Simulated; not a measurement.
# Ligand exchange: C2H3Br3 + CH6Cl2Si2 → CBr3Cl + C2H9ClSi2

Species: C2H3Br3 (1,1,1-tribromoethane) `CC(Br)(Br)Br`, singlet; CH6Cl2Si2 `Cl[SiH2]C[SiH2]Cl`, singlet; CBr3Cl `ClC(Br)(Br)Br`, singlet; C2H9ClSi2 `C[SiH2]C[SiH2]Cl`, singlet. The partners trade CH3 for Cl: C–CH3 and Si–Cl bonds give way to C–Cl and Si–CH3.

Shapes, held fixed at every level: PBE0-D4/def2-TZVP. Flexible molecules stand in one conformer, not always the lowest. Programs: an electronic-structure code. Electronic energies: no zero-point or thermal term.

```
               level                   kind  ΔE (kJ/mol)  less CCSD(T)/def2-TZVPP
   PBE-D4/def2-TZVPP                    GGA       +156.5                    -18.3
r2SCAN-D4/def2-TZVPP               meta-GGA       +169.8                     -5.0
 B3LYP-D4/def2-TZVPP          global hybrid       +166.8                     -8.0
  PBE0-D4/def2-TZVPP          global hybrid       +168.1                     -6.7
   B2PLYP/def2-TZVPP          double hybrid       +171.4                     -3.4
      MP2/def2-TZVPP    perturbation theory       +176.8                     +2.0
  CCSD(T)/def2-TZVPP  coupled cluster or CI       +174.8                      0.0
```

The highest level, CCSD(T)/def2-TZVPP, gives ΔE = +174.8 kJ/mol; the levels span +156.5 to +176.8. The column of differences is taken from that level and isn't an error. No measured value is set beside it here. Relativity is left out for Br unless named. Correlated rows may include outer-core shells of Br, which these sets cover unevenly.

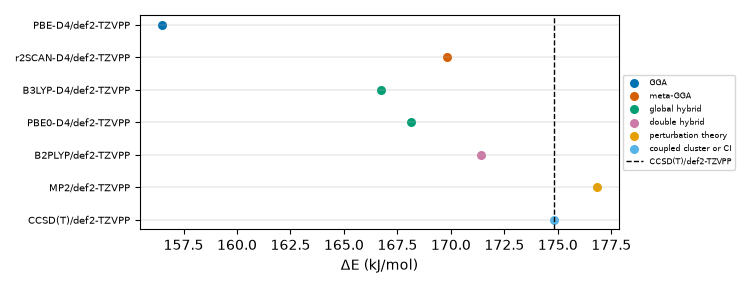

The values of the table, level by level.

Run times: 27 timed runs behind this (inputs of 5 to 14 atoms) took 3.2 to 96 s of wall time each (median 10 s), on 2 threads of AMD EPYC 7R13 (where recorded), plus one NVIDIA H100 GPU for 12 of the runs. Some hosts and some GPUs were shared with other jobs. The program was a development build.
